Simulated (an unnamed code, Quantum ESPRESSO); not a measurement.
# 1T-TiS2, 1 layer: capacitance across a vacuum gap, part 2 of 5

Aim: potential against charge for 1T-TiS2, 1 layer facing a metal electrode, and the capacitance that follows.

Quantum ESPRESSO 7.5; plane-wave DFT, LDA, GBRV ultrasoft pseudopotentials; geometry by the unnamed code with PAW datasets.

So far: Starting point; Geometry from the unnamed code.

**3. SCF with pw.x: charge -0.0302 e**

ESM with bc3 puts vacuum below and a metal electrode at the cell's upper end, z = c/2, which holds the counter charge and sets the zero of potential. tot_charge counts missing electrons, so a negative value adds electrons. The energies and forces that the log prints for charged cells are not used here.

Level of this step: plane-wave DFT, LDA, GBRV ultrasoft pseudopotentials (Quantum ESPRESSO 7.5).

Contents of q0.in:

```
&control
  prefix = 'q0'
  outdir = './out'
  pseudo_dir = './pseudo'
  calculation = 'scf'
  tprnfor = .true.
/
&system
  ibrav = 0
  nat = 3
  ntyp = 2
  ecutwfc = 40
  ecutrho = 200
  occupations = 'smearing'
  smearing = 'fd'
  degauss = 0.004
  assume_isolated = 'esm'
  esm_bc = 'bc3'
  tot_charge = -0.0302
/
&electrons
  conv_thr = 1e-08
  mixing_beta = 0.4
  electron_maxstep = 120
  mixing_mode = 'local-TF'
/
ATOMIC_SPECIES
  S   32.0600  s_lda_v1.4.uspp.F.UPF
  Ti  47.8670  ti_lda_v1.4.uspp.F.UPF
CELL_PARAMETERS angstrom
  3.41636551990924 0.00000000000000 -0.00000000000000
  -1.70818275995462 2.95865932885463 0.00000000000000
  -0.00000000000000 0.00000000000000 19.11388289230000
ATOMIC_POSITIONS crystal
  S   0.666666666667 0.333333333333 -0.021948400391
  Ti  -0.000000000000 -0.000000000000 0.052317958030
  S   0.333333333333 0.666666666667 0.126584387295
K_POINTS automatic
  30 30 1 0 0 0
```

Command:

```bash
> OMP_NUM_THREADS=1 mpirun -n 4 pw.x -nk 4 -in q0.in > q0.out
```

The log of the run:

```text
Program PWSCF v.7.5 starts
[citation notice left out]

     Parallel version (MPI & OpenMP), running on       4 processor cores
     Number of MPI processes:                 4
     Threads/MPI process:                     1

     MPI processes distributed on     1 nodes
[...]
Current dimensions of program PWSCF are:
     Max number of different atomic species (ntypx) = 10
     Max number of k-points (npk) =  40000
     Max angular momentum in pseudopotentials (lmaxx) =  4
     Message from routine setup:
     using ibrav=0 with symmetry is DISCOURAGED, use correct ibrav instead

     K-points division:     npool     =       4
     Subspace diagonalization in iterative solution of the eigenvalue problem:
     a serial algorithm will be used

     G-vector sticks info
     --------------------
     sticks:   dense  smooth     PW     G-vecs:    dense   smooth      PW
     Sum         583     451    139                62413    44419    7419

     Using Slab Decomposition

     bravais-lattice index     =            0
     lattice parameter (alat)  =       6.4560  a.u.
     unit-cell volume          =    1303.7815 (a.u.)^3
     number of atoms/cell      =            3
     number of atomic types    =            2
     number of electrons       =        24.03
     number of Kohn-Sham states=           16
     kinetic-energy cutoff     =      40.0000  Ry
     charge density cutoff     =     200.0000  Ry
     scf convergence threshold =      1.0E-08
     mixing beta               =       0.4000
     number of iterations used =            8  local-TF  mixing
     Exchange-correlation=  SLA  PZ   NOGX NOGC
                           (   1   1   0   0   0   0   0)

     Effective Screening Medium Method
     =================================
     Boundary Conditions: Vacuum-Slab-Metal
     total charge in unit cell        =  -0.0302
     grid points for fit at edges     =        4

     celldm(1)=   6.455995  celldm(2)=   0.000000  celldm(3)=   0.000000
     celldm(4)=   0.000000  celldm(5)=   0.000000  celldm(6)=   0.000000

     crystal axes: (cart. coord. in units of alat)
               a(1) = (   1.000000   0.000000  -0.000000 )
               a(2) = (  -0.500000   0.866025   0.000000 )
               a(3) = (  -0.000000   0.000000   5.594800 )

     reciprocal axes: (cart. coord. in units 2 pi/alat)
               b(1) = (  1.000000  0.577350  0.000000 )
               b(2) = ( -0.000000  1.154701 -0.000000 )
               b(3) = (  0.000000  0.000000  0.178737 )

     PseudoPot. # 1 for S  read from file:
     ./pseudo/s_lda_v1.4.uspp.F.UPF
     Pseudo is Ultrasoft + core correction, Zval =  6.0
     Generated by new atomic code, or converted to UPF format
     Using radial grid of  907 points,  6 beta functions with:
                l(1) =   0
                l(2) =   0
                l(3) =   1
                l(4) =   1
                l(5) =   2
                l(6) =   2
     Q(r) pseudized with  8 coefficients,  rinner =    1.300   1.300   1.300
                                                       1.300   1.300

     PseudoPot. # 2 for Ti read from file:
     ./pseudo/ti_lda_v1.4.uspp.F.UPF
     Pseudo is Ultrasoft + core correction, Zval = 12.0
     Generated by new atomic code, or converted to UPF format
     Using radial grid of  851 points,  6 beta functions with:
                l(1) =   0
                l(2) =   0
                l(3) =   1
                l(4) =   1
                l(5) =   2
                l(6) =   2
     Q(r) pseudized with  6 coefficients,  rinner =    1.000   1.000   1.000
                                                       1.000   1.000

     atomic species   valence    mass     pseudopotential
     S                 6.00    32.06000     S ( 1.00)
     Ti               12.00    47.86700     Ti( 1.00)

      6 Sym. Ops. (no inversion) found

   Cartesian axes

     site n.     atom                  positions (alat units)
         1        S      tau(   1) = (   0.5000000   0.2886751  -0.1227969  )
         2        Ti     tau(   2) = (   0.0000000   0.0000000   0.2927085  )
         3        S      tau(   3) = (  -0.0000000   0.5773503   0.7082144  )

     number of k points=    91  Fermi-Dirac smearing, width (Ry)=  0.0040
                       cart. coord. in units 2pi/alat
        k(    1) = (   0.0000000   0.0000000   0.0000000), wk =   0.0022222
        k(    2) = (   0.0000000   0.0384900   0.0000000), wk =   0.0133333
        k(    3) = (   0.0000000   0.0769800   0.0000000), wk =   0.0133333
        k(    4) = (   0.0000000   0.1154701   0.0000000), wk =   0.0133333
        k(    5) = (   0.0000000   0.1539601   0.0000000), wk =   0.0133333
        k(    6) = (   0.0000000   0.1924501   0.0000000), wk =   0.0133333
        k(    7) = (   0.0000000   0.2309401   0.0000000), wk =   0.0133333
        k(    8) = (   0.0000000   0.2694301   0.0000000), wk =   0.0133333
        k(    9) = (   0.0000000   0.3079201   0.0000000), wk =   0.0133333
        k(   10) = (   0.0000000   0.3464102   0.0000000), wk =   0.0133333
[...]
k(   91) = (   0.3333333   0.5773503   0.0000000), wk =   0.0044444

     Dense  grid:    62413 G-vectors     FFT dimensions: (  30,  30, 180)

     Smooth grid:    44419 G-vectors     FFT dimensions: (  25,  25, 150)

     Check: negative core charge=   -0.000001

     Initial potential from superposition of free atoms

     starting charge      22.9999, renormalised to      24.0302

     negative rho (up, down):  3.834E-03 0.000E+00
     Starting wfcs are   18 randomized atomic wfcs

     Self-consistent Calculation

     iteration #  1     ecut=    40.00 Ry     beta= 0.40
     Davidson diagonalization with overlap
     ethr =  1.00E-02,  avg # of iterations =  2.0

     Threshold (ethr) on eigenvalues was too large:
     Diagonalizing with lowered threshold

     Davidson diagonalization with overlap
     ethr =  6.98E-04,  avg # of iterations =  8.6

     negative rho (up, down):  3.056E-03 0.000E+00

     total energy              =    -167.71252698 Ry
     estimated scf accuracy    <       0.15912091 Ry

     iteration #  2     ecut=    40.00 Ry     beta= 0.40
[...]
negative rho (up, down):  2.086E-03 0.000E+00

[...]
total energy              =    -167.70047398 Ry
     estimated scf accuracy    <       0.08327197 Ry

     iteration #  3     ecut=    40.00 Ry     beta= 0.40
[...]
negative rho (up, down):  1.126E-03 0.000E+00

[...]
total energy              =    -167.69152676 Ry
     estimated scf accuracy    <       0.04540917 Ry

     iteration #  4     ecut=    40.00 Ry     beta= 0.40
[...]
negative rho (up, down):  9.440E-04 0.000E+00

[...]
total energy              =    -167.69515194 Ry
     estimated scf accuracy    <       0.01595976 Ry

     iteration #  5     ecut=    40.00 Ry     beta= 0.40
[...]
negative rho (up, down):  1.038E-03 0.000E+00

[...]
total energy              =    -167.71111906 Ry
     estimated scf accuracy    <       0.00851965 Ry

     iteration #  6     ecut=    40.00 Ry     beta= 0.40
[...]
negative rho (up, down):  9.382E-04 0.000E+00

[...]
total energy              =    -167.71174639 Ry
     estimated scf accuracy    <       0.00363127 Ry

     iteration #  7     ecut=    40.00 Ry     beta= 0.40
[...]
negative rho (up, down):  9.462E-04 0.000E+00

[...]
total energy              =    -167.71362442 Ry
     estimated scf accuracy    <       0.00274838 Ry

     iteration #  8     ecut=    40.00 Ry     beta= 0.40
[...]
negative rho (up, down):  9.536E-04 0.000E+00

[...]
total energy              =    -167.71477412 Ry
     estimated scf accuracy    <       0.00347451 Ry

     iteration #  9     ecut=    40.00 Ry     beta= 0.40
[...]
negative rho (up, down):  1.318E-03 0.000E+00

[...]
total energy              =    -167.71443205 Ry
     estimated scf accuracy    <       0.00258356 Ry

     iteration # 10     ecut=    40.00 Ry     beta= 0.40
[...]
negative rho (up, down):  3.258E-03 0.000E+00

[...]
total energy              =    -167.71385095 Ry
     estimated scf accuracy    <       0.00115381 Ry

     iteration # 11     ecut=    40.00 Ry     beta= 0.40
[...]
negative rho (up, down):  3.796E-03 0.000E+00

[...]
total energy              =    -167.71433076 Ry
     estimated scf accuracy    <       0.00070975 Ry

     iteration # 12     ecut=    40.00 Ry     beta= 0.40
[...]
negative rho (up, down):  3.523E-03 0.000E+00

[...]
total energy              =    -167.71407132 Ry
     estimated scf accuracy    <       0.00147614 Ry

     iteration # 13     ecut=    40.00 Ry     beta= 0.40
[...]
negative rho (up, down):  3.679E-03 0.000E+00

[...]
total energy              =    -167.71421288 Ry
     estimated scf accuracy    <       0.00010691 Ry

     iteration # 14     ecut=    40.00 Ry     beta= 0.40
[...]
c_bands:  1 eigenvalues not converged
[...]
negative rho (up, down):  3.672E-03 0.000E+00

[...]
total energy              =    -167.71436891 Ry
     estimated scf accuracy    <       0.00002008 Ry

[...]
iteration # 18     ecut=    40.00 Ry     beta= 0.40
[...]
negative rho (up, down):  3.482E-03 0.000E+00

[...]
total energy              =    -167.71429525 Ry
     estimated scf accuracy    <       0.00000678 Ry

     iteration # 19     ecut=    40.00 Ry     beta= 0.40
[...]
negative rho (up, down):  3.558E-03 0.000E+00

[...]
total energy              =    -167.71424686 Ry
     estimated scf accuracy    <       0.00000157 Ry

     iteration # 20     ecut=    40.00 Ry     beta= 0.40
[...]
negative rho (up, down):  3.495E-03 0.000E+00

[...]
total energy              =    -167.71424674 Ry
     estimated scf accuracy    <       0.00000063 Ry

     iteration # 21     ecut=    40.00 Ry     beta= 0.40
[...]
negative rho (up, down):  3.492E-03 0.000E+00

[...]
total energy              =    -167.71425429 Ry
     estimated scf accuracy    <       0.00000035 Ry

     iteration # 22     ecut=    40.00 Ry     beta= 0.40
[...]
negative rho (up, down):  3.501E-03 0.000E+00

[...]
total energy              =    -167.71424846 Ry
     estimated scf accuracy    <       0.00000082 Ry

     iteration # 23     ecut=    40.00 Ry     beta= 0.40
[...]
negative rho (up, down):  3.500E-03 0.000E+00

[...]
total energy              =    -167.71424729 Ry
     estimated scf accuracy    <       0.00000004 Ry

     iteration # 24     ecut=    40.00 Ry     beta= 0.40
[...]
negative rho (up, down):  3.503E-03 0.000E+00

[...]
total energy              =    -167.71424649 Ry
     estimated scf accuracy    <       0.00000002 Ry

     iteration # 25     ecut=    40.00 Ry     beta= 0.40
[...]
negative rho (up, down):  3.504E-03 0.000E+00

[...]
End of self-consistent calculation

          k = 0.0000 0.0000 0.0000 (  5617 PWs)   bands (ev):

   -59.7643 -36.3079 -36.2588 -36.2588 -16.1649 -14.9358  -7.3002  -5.4457
    -5.4457  -4.1450  -2.6617  -2.6617  -2.3023  -2.3022  -1.6856   0.9303

          k = 0.0000 0.0385 0.0000 (  5621 PWs)   bands (ev):

   -59.7642 -36.3076 -36.2603 -36.2591 -16.1519 -14.9316  -7.2852  -5.4955
    -5.4407  -4.1016  -2.8374  -2.7747  -2.2200  -2.1918  -1.6558   0.8709

          k = 0.0000 0.0770 0.0000 (  5617 PWs)   bands (ev):

   -59.7638 -36.3068 -36.2646 -36.2601 -16.1130 -14.9191  -7.2404  -5.6245
    -5.4261  -3.9934  -3.1812  -2.9743  -2.1425  -2.0005  -1.5723   0.7136

          k = 0.0000 0.1155 0.0000 (  5605 PWs)   bands (ev):

   -59.7631 -36.3054 -36.2715 -36.2617 -16.0491 -14.8988  -7.1668  -5.7966
    -5.4034  -3.8623  -3.5918  -3.1820  -2.1254  -1.8081  -1.4606   0.5124

          k = 0.0000 0.1540 0.0000 (  5605 PWs)   bands (ev):

   -59.7623 -36.3036 -36.2808 -36.2638 -15.9618 -14.8713  -7.0666  -5.9843
    -5.3752  -4.0397  -3.7430  -3.3805  -2.1485  -1.6341  -1.3467   0.3176

          k = 0.0000 0.1925 0.0000 (  5603 PWs)   bands (ev):

   -59.7612 -36.3015 -36.2920 -36.2664 -15.8531 -14.8378  -6.9432  -6.1713
    -5.3450  -4.5023  -3.6641  -3.5619  -2.1975  -1.4881  -1.2425   0.1706

[...]
the Fermi energy is    -2.6980 ev

!    total energy              =    -167.71424325 Ry
     estimated scf accuracy    <          2.6E-09 Ry
     smearing contrib. (-TS)   =      -0.00045178 Ry
     internal energy E=F+TS    =    -167.71379146 Ry

     The total energy is F=E-TS. E is the sum of the following terms:
     one-electron contribution =   -6051.71019569 Ry
     hartree contribution      =    3024.69895002 Ry
     xc contribution           =     -34.61305927 Ry
     ewald contribution        =    2893.91051349 Ry

     convergence has been achieved in  25 iterations

     negative rho (up, down):  3.504E-03 0.000E+00

     Forces acting on atoms (cartesian axes, Ry/au):

     atom    1 type  1   force =    -0.00000000   -0.00000000    0.02223458
     atom    2 type  2   force =    -0.00000000   -0.00000000   -0.00306778
     atom    3 type  1   force =     0.00000000    0.00000000   -0.01882568

     Total force =     0.029295     Total SCF correction =     0.000095

[...]
=------------------------------------------------------------------------------=
   JOB DONE.
=------------------------------------------------------------------------------=
[...]
```

Read from the output:

| Quantity | Value |
| --- | --- |
| Fermi energy | -2.698 eV |
| vacuum line at the lower end of the cell, over the Fermi level | 6.002 eV |
| slope of the potential above | -0.5425 eV/Å |
| vacuum line at the upper end of the cell, over the Fermi level | 2.697 eV |

The potential energy, planar mean oscillates, so the rows of the table below give means over windows of 1 Å about each position, cut where the curve ends. Its maxima inside the range that stand out by 2 % of the span (Å: eV): 0.2: -5.43, 1.8: -5.51, 4.2: 5.40. Its minima: -0.4: -11.2, 1.0: -13.9, 2.3: -11.2.

Electrostatic potential energy of an electron; zero at the Fermi level. Table of potential energy, planar mean by z; means over each step:

```
z (Å)  potential energy, planar mean (eV)
   -9                                6.00
   -8                                6.00
   -7                                6.00
   -6                                6.00
   -5                                6.00
   -4                                6.00
   -3                                5.98
   -2                                5.55
   -1                               -2.00
    0                               -8.20
    1                               -11.5
    2                               -8.20
    3                               -2.07
    4                                5.19
    5                                5.14
    6                                4.62
    7                                4.08
    8                                3.54
    9                                3.01
```

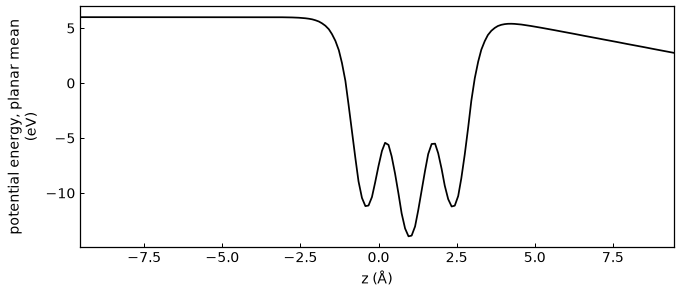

Potential energy, planar mean against z.

The run needed 25 iterations to bring the estimated error under 1e-08 Ry.

Inside the slab this potential holds the local part of the pseudopotentials, which can be repulsive at the nuclei; only its value in the vacuum has a meaning of its own.

Gauss's law asks for a slope of 180.95 q/A = -0.541 eV/Å in the gap; the run gives -0.543.

(Continued in part 3 of 5.)

[Logs are printed without paths, hosts, clocks, repeated set-up lines and the standing remarks that a program may print on its own settings, such as how far it seeks lower states.]

[Hosts, paths, dates, database ids (printed as entryN), source tags and the programs' standing remarks are cut or masked in the printed files.]

[Maps of the electrostatic potential energy from the unnamed code leave out the sawtooth potential of an applied field or a dipole correction, so their vacuum need not be flat; planar profiles and work functions include it.]
